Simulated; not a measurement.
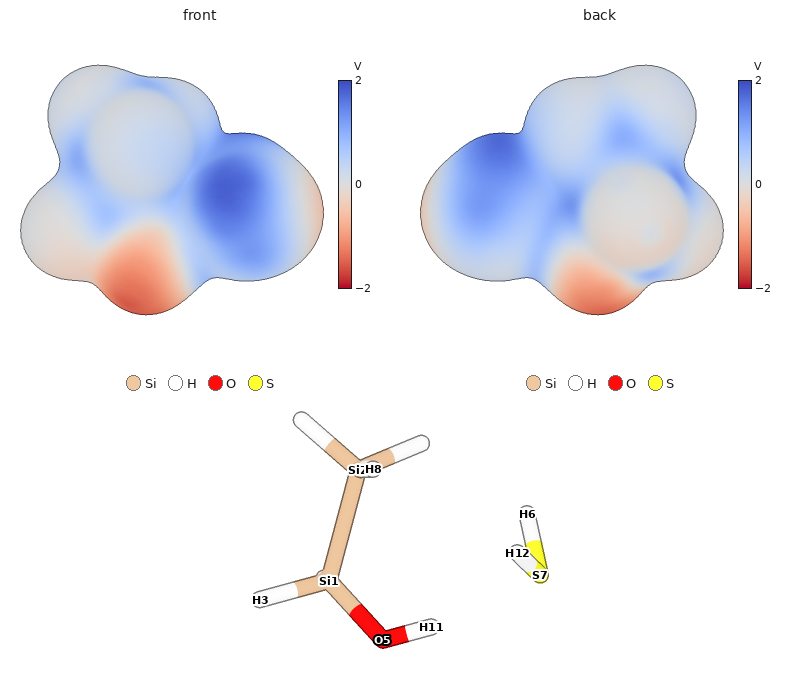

Figure. H₆OSi₂···H₂S. The electrostatic potential painted on the density surface at 0.002 e/bohr³, seen from the front and from behind; the colour scale runs from red (negative) to blue (positive). The bare structure is drawn below in the same view.

The reactant side of a reaction path; geometry: PBE0-D4/def2-TZVP.

Computed with RKS PBE0-D4/def2-TZVPP.

Input

```
crystal:
  periodic: [false, false, false]
  atoms:
    - {symbol: Si, position_ang: [-1.274109, -0.710942, -0.817264]}
    - {symbol: Si, position_ang: [0.491526, -1.338616, 0.602870]}
    - {symbol: H, position_ang: [-1.381703, -1.685393, -1.933455]}
    - {symbol: H, position_ang: [-2.537809, -0.779500, -0.026243]}
    - {symbol: O, position_ang: [-1.046679, 0.770861, -1.492389]}
    - {symbol: H, position_ang: [0.845362, 1.914133, 1.487694]}
    - {symbol: S, position_ang: [0.881063, 2.728672, 0.420547]}
    - {symbol: H, position_ang: [1.815660, -1.132716, -0.049533]}
    - {symbol: H, position_ang: [0.488558, -0.534344, 1.860261]}
    - {symbol: H, position_ang: [0.372438, -2.772181, 0.986981]}
    - {symbol: H, position_ang: [-0.606593, 1.439107, -0.949001]}
    - {symbol: H, position_ang: [1.952286, 2.100817, -0.090368]}
basis:
  gaussian: {orbitals: def2-TZVPP}
hamiltonian: {xc: pbe0, dispersion: d4}
output: {orbitals: {seedname: orbitals}}
```

Command:

```sh
dft run in.yaml --threads 4 --pin off --events-out ev --progress --plain --max-ram 9574MiB
```

Q: Describe the electrostatic potential map.

A: The most negative region (about −1.5 V) lies over O5, the most positive (about +1.8 V) over H12. O5 is a likely acceptor of a hydrogen bond.

A run of the PBE0-D4/def2-TZVPP calculation behind this (12 atoms in its input) took 2.9 s of wall time on 4 threads of Arm Neoverse V2. The host was shared, so the time is rough. The program was a development build.
